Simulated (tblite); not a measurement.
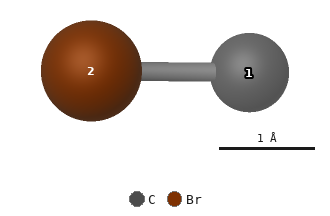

The structure as given in the input (ball-and-stick view, seen at a tilt; atoms are numbered from 1 in the order of the input). Bond lengths as drawn: Br–C 1.76 Å.

Frequency calculation, with input and output: CBr

CBr, multiplicity 2, computed with GFN2-xTB harmonic vibrations, gas phase (tblite 0.8.0).

## Input file
```
{"job": {"kind": "ir", "xc": "GFN2-xTB", "basis": "xTB"}, "charge": 0, "multiplicity": 2}
C      0.008618    -0.224290    -0.258853
Br     1.276724    -1.148909     0.539869
```

The first line tells a small driver script what to run in tblite; the rest is the geometry in Å.

Machine: 1 CPU thread, shared host.

Run as:
```bash
OMP_NUM_THREADS=1 python <driver script> task.json out
```

## Log
```
mode    cm-1     km/mol
  1     853.3      0.00
ZPE 5.104  H(298)-E 13.949  G(298)-E -54.517 kJ/mol  S 229.64 J/(mol K)
```

## Results in brief

- outcome: converged
- total energy: −163.8055 eV
- zero-point energy: 1.2200 kcal/mol
- peak memory: 0.34 GiB

The GFN2-xTB harmonic vibrations run behind this (2 atoms in its input) needed 0.05 s on one thread of Arm Neoverse V1. The machine was shared with other jobs.
